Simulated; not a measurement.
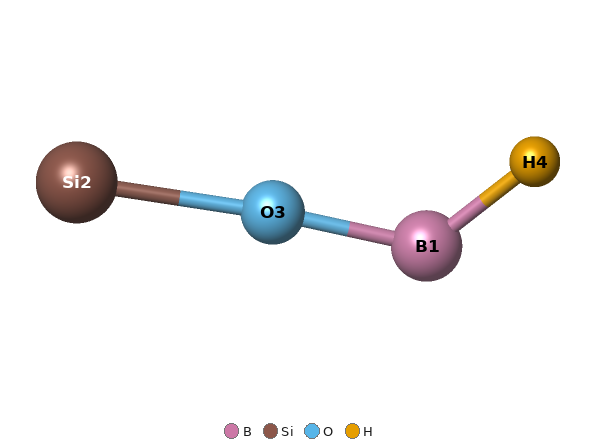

The geometry was computed by an optimisation with PBE0-D4/def2-TZVP. No frequency run is at hand to confirm it as a minimum.

List the bonds and their lengths.

| bond | length (Å) |
| --- | --- |
| B1–O3 | 1.306 |
| B1–H4 | 1.197 |
| Si2–O3 | 1.639 |

Timing: the PBE0-D4/def2-TZVP run behind this (4 atoms in its input) took 8.5 s of wall time on 2 threads of Arm Neoverse V1. The host was shared, and the program was a development build.
